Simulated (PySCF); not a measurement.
# C₈H₂₂N₂Si (SiEt2(NHEt)2): what the fields show

```xyz
33

Si    0.2997    0.1454    0.1581
C     0.2404    0.3195    2.0379
C    -1.1665    0.2188    2.6201
H     0.7120    1.2767    2.3260
H     0.8895   -0.4662    2.4645
H    -1.1777    0.3197    3.7172
H    -1.8286    0.9965    2.2069
H    -1.6253   -0.7530    2.3751
C     2.0956    0.0208   -0.4081
C     2.9162    1.2596   -0.0568
H     2.0950   -0.1395   -1.5010
H     2.5603   -0.8814    0.0280
H     3.9436    1.2053   -0.4507
H     2.4528    2.1719   -0.4656
H     2.9945    1.3992    1.0335
N    -0.5536    1.5271   -0.4519
C    -0.9441    1.7430   -1.8251
C    -2.3853    2.2079   -1.9604
H    -0.6315    2.3493    0.1364
H    -0.2784    2.4676   -2.3374
H    -0.8200    0.7860   -2.3584
H    -3.0724    1.4716   -1.5153
H    -2.6646    2.3542   -3.0158
H    -2.5425    3.1668   -1.4391
N    -0.5356   -1.2400   -0.4804
C     0.0062   -2.5556   -0.7266
C    -0.0150   -3.4881    0.4785
H    -1.5446   -1.2348   -0.3662
H    -0.5370   -3.0313   -1.5639
H     1.0442   -2.4463   -1.0819
H     0.5810   -3.0727    1.3071
H     0.3908   -4.4821    0.2299
H    -1.0433   -3.6275    0.8499
```

Geometry: PBE0-D3(BJ)/def2-SVP.

Theory: PBE0/pcSseg-1, SCF density, gas phase, non-relativistic in PySCF 2.14.0.

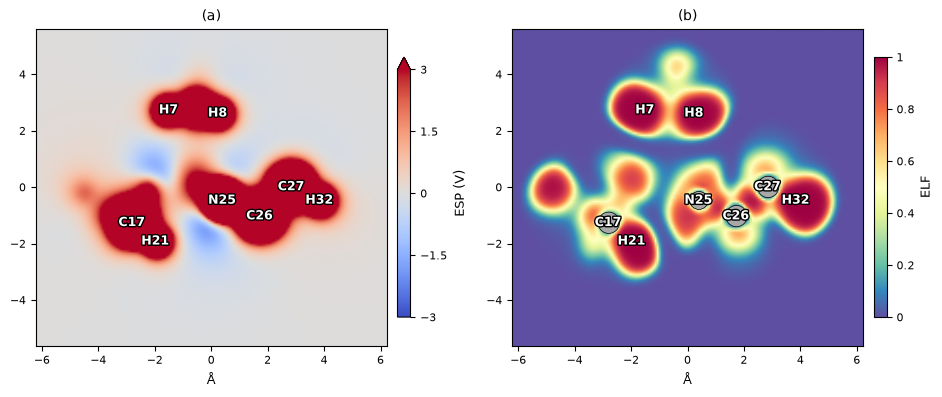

Figure 1. (a) molecular electrostatic potential; (b) ELF on the plane of atoms C26, C27 and H32. Grey discs cover the atomic cores in the ELF map.

What does the map show?

Answer. The section cuts through H, C and N sites.
C–N (1.44 Å): the ELF peaks at about 0.90 between the atoms (a shared electron pair).
C–C (1.52 Å): the ELF peaks at about 0.95 between the atoms: localised, covalent bonding.
C–H (1.10 Å): the ELF climbs to about 1 towards the hydrogen, as it does in any bond to H: an ordinary covalent bond to hydrogen.
The ELF also peaks beside N25 and N16, away from the bonds: lone-pair regions.
In this plane, outside the dense part of the molecule, the potential is most negative (−1.7 V) near N25.

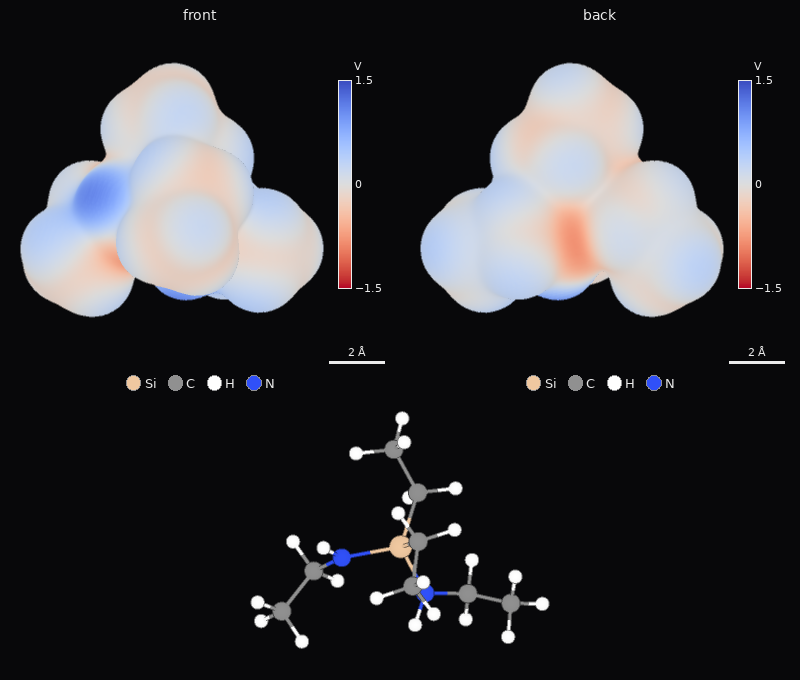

Figure 2. The molecular electrostatic potential painted on the density surface at 0.001 e/bohr³, seen from the front and from behind; red is negative and blue positive. The bare structure is drawn below in the same view.

Which sites attract a positive test charge, and which a negative one?

Answer. A positive charge is drawn to the negative regions and a negative charge to the positive ones. The most negative region (about −0.7 V) lies over N16, H21, N25 and C26, the most positive (about +1.0 V) over H19 and H28.

How polar is the molecule by this calculation?

Answer. Its dipole moment is 0.24 D.

The PBE0/pcSseg-1 NMR shielding run behind this (33 atoms in its input) took 2.1 min of wall time on 2 threads of Intel Xeon Platinum 8259CL, with a peak memory of 2.3 GiB. The host was shared, so the time is rough.
